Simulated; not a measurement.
# BH3S: interaction energy of a dimer with the counterpoise correction from a Python script

How strongly do two molecules of BH3S bind, and how much of that is basis error? Wanted for BH3S: the interaction energy of a dimer with the counterpoise correction.

All numbers are computed with the Python package of the program. Level of theory: r2SCAN/def2-SVPD.

### 1 The system

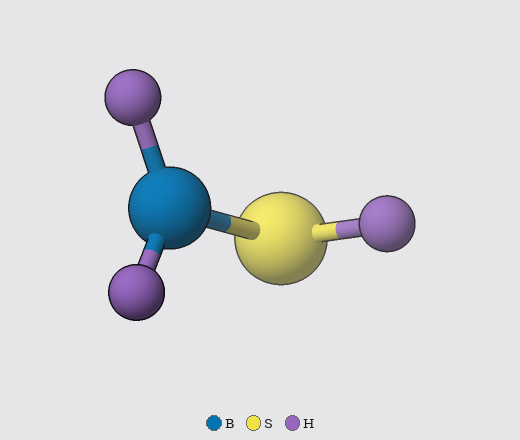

The starting structure, viewed from a chosen angle; boron blue, sulfur yellow, hydrogen purple.

No structure file is read: the coordinates are typed or built in the script.

### 2 The script

dimer.py

```python
"""Interaction energy of two BH3S molecules, with the counterpoise correction."""

import dft as az

FIRST = [
    ("B", (-0.3426, -0.502, -0.0063)),
    ("S", (0.315, 1.1329, -0.7251)),
    ("H", (-1.3493, -0.4157, 0.7007)),
    ("H", (0.1657, -1.4856, -0.3078)),
    ("H", (1.2111, 1.2702, 0.3387)),
]
SECOND = [
    ("B", (-0.8572, -1.3372, -3.9396)),
    ("S", (-2.5519, -2.0445, -4.4391)),
    ("H", (0.0683, -1.5425, -4.7283)),
    ("H", (-0.7789, -0.7034, -2.9862)),
    ("H", (-2.319, -3.2011, -3.6897)),
]

def energy(atoms, ghosts=()):
    molecule = az.Crystal.molecule()
    for symbol, xyz in atoms:
        molecule = molecule.atom(symbol, xyz)
    calc = (
        molecule.calculation()
        .basis(gaussian="def2-SVPD")
        .functional("r2SCAN")
    )
    deck = calc.input()
    if ghosts:
        deck = deck.set(az.key.basis.gaussian.ghost_atoms, [{"symbol": s, "position_ang": list(xyz)} for s, xyz in ghosts])
    return az.Session.from_dict(deck).plan().execute().report["free_energy_ev"]


def main() -> None:
    # monomers in their own basis and in the basis of the dimer
    both = energy(FIRST + SECOND)
    alone = energy(FIRST) + energy(SECOND)
    ghosted = energy(FIRST, SECOND) + energy(SECOND, FIRST)
    print(f"dimer {both:.6f} eV")
    print(f"interaction, uncorrected   {23.060548 * (both - alone):8.3f} kcal/mol")
    print(f"interaction, counterpoise  {23.060548 * (both - ghosted):8.3f} kcal/mol")
    print(f"basis-set superposition    {23.060548 * (alone - ghosted):8.3f} kcal/mol")


if __name__ == "__main__":
    main()
```

### 3 What the engine is handed

The engine receives this input (first run):

```yaml
crystal:
  periodic: [false, false, false]
  atoms:
    - { symbol: B, position_ang: [-0.3426, -0.502, -0.0063] }
    - { symbol: S, position_ang: [0.315, 1.1329, -0.7251] }
    - { symbol: H, position_ang: [-1.3493, -0.4157, 0.7007] }
    - { symbol: H, position_ang: [0.1657, -1.4856, -0.3078] }
    - { symbol: H, position_ang: [1.2111, 1.2702, 0.3387] }
    - { symbol: B, position_ang: [-0.8572, -1.3372, -3.9396] }
    - { symbol: S, position_ang: [-2.5519, -2.0445, -4.4391] }
    - { symbol: H, position_ang: [0.0683, -1.5425, -4.7283] }
    - { symbol: H, position_ang: [-0.7789, -0.7034, -2.9862] }
    - { symbol: H, position_ang: [-2.319, -3.2011, -3.6897] }
basis:
  gaussian:
    orbitals: def2-SVPD
hamiltonian:
  xc: r2scan
```

### 4 Launch

Started as:

```sh
$ python dimer.py
```

The log of the run:

```text
dimer -23109.459214 eV
interaction, uncorrected     -0.781 kcal/mol
interaction, counterpoise    -0.259 kcal/mol
basis-set superposition       0.522 kcal/mol
```

Wall time 23 s (1 thread of Arm Neoverse V1, shared host); peak memory 0.25 GiB.

### 5 What changed from run to run

The engine's inputs for some of the other runs:

Run 3, against run 1:

```diff
@@ -4,5 +3,0 @@
-    - { symbol: B, position_ang: [-0.3426, -0.502, -0.0063] }
-    - { symbol: S, position_ang: [0.315, 1.1329, -0.7251] }
-    - { symbol: H, position_ang: [-1.3493, -0.4157, 0.7007] }
-    - { symbol: H, position_ang: [0.1657, -1.4856, -0.3078] }
-    - { symbol: H, position_ang: [1.2111, 1.2702, 0.3387] }
```

Run 4, against run 1:

```diff
@@ -9,5 +8,0 @@
-    - { symbol: B, position_ang: [-0.8572, -1.3372, -3.9396] }
-    - { symbol: S, position_ang: [-2.5519, -2.0445, -4.4391] }
-    - { symbol: H, position_ang: [0.0683, -1.5425, -4.7283] }
-    - { symbol: H, position_ang: [-0.7789, -0.7034, -2.9862] }
-    - { symbol: H, position_ang: [-2.319, -3.2011, -3.6897] }
@@ -16,0 +12,6 @@
+    ghost_atoms:
+      - { symbol: B, position_ang: [-0.8572, -1.3372, -3.9396] }
+      - { symbol: S, position_ang: [-2.5519, -2.0445, -4.4391] }
+      - { symbol: H, position_ang: [0.0683, -1.5425, -4.7283] }
+      - { symbol: H, position_ang: [-0.7789, -0.7034, -2.9862] }
+      - { symbol: H, position_ang: [-2.319, -3.2011, -3.6897] }
```

Run 5, against run 1:

```diff
@@ -4,5 +3,0 @@
-    - { symbol: B, position_ang: [-0.3426, -0.502, -0.0063] }
-    - { symbol: S, position_ang: [0.315, 1.1329, -0.7251] }
-    - { symbol: H, position_ang: [-1.3493, -0.4157, 0.7007] }
-    - { symbol: H, position_ang: [0.1657, -1.4856, -0.3078] }
-    - { symbol: H, position_ang: [1.2111, 1.2702, 0.3387] }
@@ -16,0 +12,6 @@
+    ghost_atoms:
+      - { symbol: B, position_ang: [-0.3426, -0.502, -0.0063] }
+      - { symbol: S, position_ang: [0.315, 1.1329, -0.7251] }
+      - { symbol: H, position_ang: [-1.3493, -0.4157, 0.7007] }
+      - { symbol: H, position_ang: [0.1657, -1.4856, -0.3078] }
+      - { symbol: H, position_ang: [1.2111, 1.2702, 0.3387] }
```

### 6 What each run gave

The 5 runs, in the order started:

| run | system | ghost atoms | energy (eV) | SCF cycles | CPU time (s) |
| --- | --- | --- | --- | --- | --- |
| 1 | B2H6S2 | not set | -23109.4592 | 16 | 8 |
| 2 | BH3S | not set | -11554.7126 | 14 | 1.8 |
| 3 | BH3S | not set | -11554.7127 | 14 | 1.9 |
| 4 | BH3S | a list of 5 | -11554.7206 | 14 | 5.6 |
| 5 | BH3S | a list of 5 | -11554.7273 | 14 | 5.6 |

Totals carry meaning only in balanced differences at one level of theory.

### 7 What came out

| quantity | value |
| --- | --- |
| interaction energy, uncorrected | -0.781 kcal/mol |
| interaction energy, counterpoise | -0.259 kcal/mol |
| runs compared | 5 |

In words: The counterpoise correction takes away 67 % of the apparent binding. Uncorrected it is -0.781 kcal/mol, with the counterpoise correction -0.259 kcal/mol; the difference, 0.52 kcal/mol, is the superposition error. What to keep in mind:
- The dimer is a generated trial pose of unrelaxed monomers, not a minimum, so the figure is no binding energy, and the basis set is small.
- This level lacks the dispersion part of the attraction (electrostatics and induction are there), which can decide the sign where the interaction is weak.
